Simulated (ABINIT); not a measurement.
## Phonon calculation, with input and output: TiP (part 1 of 2)

System: TiP (F-43m, 2 atoms in the cell).
Method: Kohn-Sham DFT of a periodic cell, LDA, HGH LDA, no spin polarisation (ABINIT 10.8.3).

The structure was built on a prototype by a generator; it need not be a known phase.

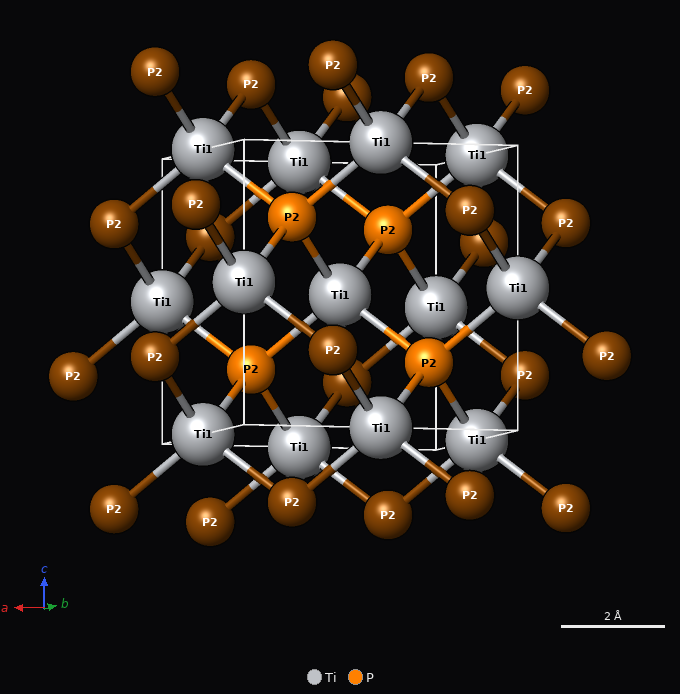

Fig. 1: The structure as given in the input (ball-and-stick view of the cell 4 times as large as that of the calculation, set on its symmetry axes, seen at an oblique angle; neighbours outside the cell are drawn fainter; atoms are numbered from 1 in the order of the input). An atom can appear more than once, as a periodic image.

Input file:
```
# Datasets
ndtset 2

# Pseudopotentials
pp_dirpath "./"
pseudos "Ti.hgh, P.hgh"

# Structure
acell 7.416923516 7.416923516 7.416923516
rprim
     0.0000000000     0.7071067812     0.7071067812
     0.7071067812     0.0000000000     0.7071067812
     0.7071067812     0.7071067812     0.0000000000
ntypat 2
znucl 22 15
natom 2
typat 1 2
xred
            1/2            1/2            1/2
            1/4            1/4            1/4

# Plane-wave basis
ecut 870.764360 eV

# k points
ngkpt 4 4 4
nshiftk 4
shiftk
     0.5000000000     0.5000000000     0.5000000000
     0.5000000000     0.0000000000     0.0000000000
     0.0000000000     0.5000000000     0.0000000000
     0.0000000000     0.0000000000     0.5000000000

# Exchange and correlation
ixc 7

# Bands and occupations
nband 13
occopt 3
tsmear 0.05 eV

# SCF cycle
nstep 80

# Output
prteig 0
prtebands 0
prtwf 0
prtden 0
prtpot 0

# Dataset 1: ground state
kptopt1 1
tolvrs1 1.0e-15
prtwf1 1
tolwfr1 1.0e-14
nbdbuf1 4
nline1 6

# Dataset 2: response at q = 0 to atomic displacements
rfphon2 1
rfatpol2 1 2
rfdir2 1 1 1
getwfk2 1
kptopt2 2
nqpt2 1
qpt2 0.0 0.0 0.0
tolvrs2 1.0e-8
```

File mrgddb.in:
```
merged_DDB
TiP
2
runo_DS1_DDB
runo_DS2_DDB
```

File anaddb.abi:
```
ddb_filepath "merged_DDB"
output_file "anaddb.abo"
outdata_prefix "ana"
asr 1
chneut 0
dipdip 0
dieflag 0
enunit 0
eivec 1
nph1l 1
qph1l 0.0 0.0 0.0 1.0
```

Run on 1 thread of AMD EPYC (Zen 5), 32 GiB of memory available, shared host.

Launched with:
```bash
abinit run.abi > log 2>&1
mrgddb < mrgddb.in > mrgddb.log 2>&1
anaddb anaddb.abi > anaddb.log 2>&1
```

What the program printed:
```
.Version 10.8.3 of ABINIT
 DATASET    1 : space group F-4 3 m (#216); Bravais cF (face-center cubic)
================================================================================
 Values of the parameters that define the memory need for DATASET  1.
     intxc =       0    ionmov =       0      iscf =       7    lmnmax =       6
     lnmax =       6     mgfft =      40  mpssoang =       3    mqgrid =    3001
     natom =       2  nloc_mem =       1    nspden =       1   nspinor =       1
    nsppol =       1      nsym =      24    n1xccc =       0    ntypat =       2
    occopt =       3   xclevel =       1
       mpw =        2518          nfft =       64000          nkpt =          10
================================================================================
================================================================================

 DATASET    2 : space group F-4 3 m (#216); Bravais cF (face-center cubic)
================================================================================
 Values of the parameters that define the memory need for DATASET  2 (RF).
     intxc =       0      iscf =       7    lmnmax =       6     lnmax =       6
     mgfft =      40  mpssoang =       3    mqgrid =    3001     natom =       2
  nloc_mem =       1    nspden =       1   nspinor =       1    nsppol =       1
      nsym =      24    n1xccc =       0    ntypat =       2    occopt =       3
   xclevel =       1
      nfft =       64000          nkpt =         128
================================================================================
================================================================================

--------------------------------------------------------------------------------
------------- Echo of variables that govern the present computation ------------
--------------------------------------------------------------------------------
 -outvars: echo values of preprocessed input variables --------
            acell      7.4169235160E+00  7.4169235160E+00  7.4169235160E+00 Bohr
              amu      4.78800000E+01  3.09737620E+01
             ecut      3.20000000E+01 Hartree
           getwfk1          0
           getwfk2          1
              ixc           7
           jdtset        1    2
                       outvar_i_n : Printing only first  50 k-points.
           kptopt1          1
           kptopt2          2
         kptrlatt        4   -4    4     -4    4    4     -4   -4    4
          kptrlen      4.19564553E+01
            natom           2
            nband1         13
            nband2         13
           nbdbuf1          4
           nbdbuf2          2
           ndtset           2
            ngfft          40      40      40
             nkpt1         10
             nkpt2        128
            nline1          6
            nline2          4
             nqpt1          0
             nqpt2          1
            nstep          80
             nsym          24
           ntypat           2
                       prtocc : prtvol=0, do not print more k-points.
           occopt           3
        optdriver1          0
        optdriver2          1
           prtden           0
        prtebands           0
           prteig           0
            prtwf1          1
            prtwf2          0
           rfphon1          0
           rfphon2          1
            rprim      0.0000000000E+00  7.0710678120E-01  7.0710678120E-01
                       7.0710678120E-01  0.0000000000E+00  7.0710678120E-01
                       7.0710678120E-01  7.0710678120E-01  0.0000000000E+00
           shiftk      5.00000000E-01  5.00000000E-01  5.00000000E-01
          spgroup         216
           tolvrs1     1.00000000E-15
           tolvrs2     1.00000000E-08
           tolwfr1     1.00000000E-14
           tolwfr2     0.00000000E+00
           tsmear      1.83746611E-03 Hartree
            typat      1  2
                       outvars : Printing only first  50 k-points.
           xangst      2.7752999982E+00  2.7752999982E+00  2.7752999982E+00
                       1.3876499991E+00  1.3876499991E+00  1.3876499991E+00
            xcart      5.2445569138E+00  5.2445569138E+00  5.2445569138E+00
                       2.6222784569E+00  2.6222784569E+00  2.6222784569E+00
             xred      5.0000000000E-01  5.0000000000E-01  5.0000000000E-01
                       2.5000000000E-01  2.5000000000E-01  2.5000000000E-01
            znucl       22.00000   15.00000

================================================================================

 chkinp: Checking input parameters for consistency, jdtset=   1.

 chkinp: Checking input parameters for consistency, jdtset=   2.

================================================================================
== DATASET  1 ==================================================================

--- !DatasetInfo
iteration_state: {dtset: 1, }
dimensions: {natom: 2, nkpt: 10, mband: 13, nsppol: 1, nspinor: 1, nspden: 1, mpw: 2518, }
cutoff_energies: {ecut:  32.0, pawecutdg:  -1.0, }
electrons: {nelect:   9.00000000E+00, charge:   0.00000000E+00, occopt:   3.00000000E+00, tsmear:   1.83746611E-03, }
meta: {optdriver: 0, ionmov: 0, optcell: 0, iscf: 7, paral_kgb: 0, }
...

 Exchange-correlation functional for the present dataset will be:
  LDA: Perdew-Wang 92 LSD fit to Ceperley-Alder data - ixc=7
  J.P.Perdew and Y.Wang, PRB 45, 13244 (1992)

 Real(R)+Recip(G) space primitive vectors, cartesian coordinates (Bohr,Bohr^-1):
 R(1)=  0.0000000  5.2445569  5.2445569  G(1)= -0.0953369  0.0953369  0.0953369
 R(2)=  5.2445569  0.0000000  5.2445569  G(2)=  0.0953369 -0.0953369  0.0953369
 R(3)=  5.2445569  5.2445569  0.0000000  G(3)=  0.0953369  0.0953369 -0.0953369
 Unit cell volume ucvol=  2.8850703E+02 bohr^3
 Angles (23,13,12)=  6.00000000E+01  6.00000000E+01  6.00000000E+01 degrees

 getcut: wavevector=  0.0000  0.0000  0.0000  ngfft=  40  40  40
         ecut(hartree)=     32.000   => boxcut(ratio)=   2.11785

--- Pseudopotential description ------------------------------------------------
- pspini: atom type   1  psp file is ./Ti.hgh
  22.00000   4.00000     10605                znucl, zion, pspdat
    3    1    2    0      2001   0.00000      pspcod,pspxc,lmax,lloc,mmax,r2well

 pspatm : COMMENT -
  the projectors are not normalized,
  so that the KB energies are not consistent with
  definition in PRB44, 8503 (1991).
  However, this does not influence the results obtained hereafter.

- pspini: atom type   2  psp file is ./P.hgh
  15.00000   5.00000     10605                znucl, zion, pspdat
    3    1    1    0      2001   0.00000      pspcod,pspxc,lmax,lloc,mmax,r2well

 pspatm : COMMENT -
  the projectors are not normalized,
  so that the KB energies are not consistent with
  definition in PRB44, 8503 (1991).
  However, this does not influence the results obtained hereafter.

   9.45465785E+01                                ecore*ucvol(ha*bohr**3)
--------------------------------------------------------------------------------

================================================================================

--- !BeginCycle
iteration_state: {dtset: 1, }
solver: {iscf: 7, nstep: 80, nline: 6, wfoptalg: 0, }
tolerances: {tolwfr: 1.00E-14, tolvrs: 1.00E-15, }
...

     iter   Etot(hartree)      deltaE(h)  residm     vres2
 ETOT  1  -10.057666940695    -1.006E+01 1.087E-02 7.958E+02
 ETOT  2  -10.072189106158    -1.452E-02 3.696E-06 7.154E+02
 ETOT  3  -10.215393104089    -1.432E-01 2.200E-03 2.289E+00
 ETOT  4  -10.215567241155    -1.741E-04 1.152E-05 1.016E+00
 ETOT  5  -10.215733200669    -1.660E-04 4.360E-06 1.869E-02
 ETOT  6  -10.215737175738    -3.975E-06 6.372E-08 5.125E-04
 ETOT  7  -10.215737282212    -1.065E-07 2.088E-09 9.758E-06
 ETOT  8  -10.215737284265    -2.053E-09 3.101E-11 5.576E-08
 ETOT  9  -10.215737284275    -1.073E-11 2.584E-13 6.481E-09
 ETOT 10  -10.215737284277    -1.101E-12 2.467E-14 1.212E-10
 ETOT 11  -10.215737284277    -1.599E-14 3.998E-15 2.626E-13
 ETOT 12  -10.215737284277    -2.007E-13 4.003E-15 5.080E-14
 ETOT 13  -10.215737284277     6.395E-14 3.971E-15 2.076E-16

 At SCF step   13  max residual=  3.97E-15 < tolwfr=  1.00E-14 AND vres2   =  2.08E-16 < tolvrs=  1.00E-15 =>converged.

 Cartesian components of stress tensor (hartree/bohr^3)
  sigma(1 1)=  2.48026549E-04  sigma(3 2)=  0.00000000E+00
  sigma(2 2)=  2.48026549E-04  sigma(3 1)=  0.00000000E+00
  sigma(3 3)=  2.48026549E-04  sigma(2 1)=  0.00000000E+00

--- !ResultsGS
iteration_state: {dtset: 1, }
comment   : Summary of ground state results
lattice_vectors:
- [  0.0000000,   5.2445569,   5.2445569, ]
- [  5.2445569,   0.0000000,   5.2445569, ]
- [  5.2445569,   5.2445569,   0.0000000, ]
lattice_lengths: [   7.41692,    7.41692,    7.41692, ]
lattice_angles: [ 60.000,  60.000,  60.000, ] # degrees, (23, 13, 12)
lattice_volume:   2.8850703E+02
convergence: {deltae:  6.395E-14, res2:  2.076E-16, residm:  3.971E-15, diffor: null, }
etotal    :  -1.02157373E+01
entropy   :   0.00000000E+00
fermie    :   1.76058804E-01
cartesian_stress_tensor: # hartree/bohr^3
- [  2.48026549E-04,   0.00000000E+00,   0.00000000E+00, ]
- [  0.00000000E+00,   2.48026549E-04,   0.00000000E+00, ]
- [  0.00000000E+00,   0.00000000E+00,   2.48026549E-04, ]
pressure_GPa:  -7.2972E+00
xred      :
- [  5.0000E-01,   5.0000E-01,   5.0000E-01, Ti]
- [  2.5000E-01,   2.5000E-01,   2.5000E-01,  P]
cartesian_forces: # hartree/bohr
- [ -0.00000000E+00,  -0.00000000E+00,  -0.00000000E+00, ]
- [ -0.00000000E+00,  -0.00000000E+00,  -0.00000000E+00, ]
force_length_stats: {min:   0.00000000E+00, max:   0.00000000E+00, mean:   0.00000000E+00, }
...

 Integrated electronic density in atomic spheres:
 ------------------------------------------------
 Atom  Sphere_radius  Integrated_density
    1        2.00000          1.78163739
    2        2.00000          2.85398586
================================================================================

 ----iterations are completed or convergence reached----

 Mean square residual over all n,k,spin=   10.138E-16; max=  39.711E-16
 reduced coordinates (array xred) for    2 atoms
       0.500000000000      0.500000000000      0.500000000000
       0.250000000000      0.250000000000      0.250000000000
 rms dE/dt=  0.0000E+00; max dE/dt=  0.0000E+00; dE/dt below (all hartree)
    1       0.000000000000      0.000000000000      0.000000000000
    2       0.000000000000      0.000000000000      0.000000000000

 cartesian coordinates (angstrom) at end:
    1      2.77529999818676     2.77529999818676     2.77529999818676
    2      1.38764999909338     1.38764999909338     1.38764999909338

 cartesian forces (hartree/bohr) at end:
    1     -0.00000000000000    -0.00000000000000    -0.00000000000000
    2     -0.00000000000000    -0.00000000000000    -0.00000000000000
 frms,max,avg= 0.0000000E+00 0.0000000E+00   0.000E+00  0.000E+00  0.000E+00 h/b
```

Timing: the LDA phonon run behind this took 73 s (wall time) on one thread of AMD EPYC 9R45 (Zen 5). The machine was shared with other jobs, which can slow a run.
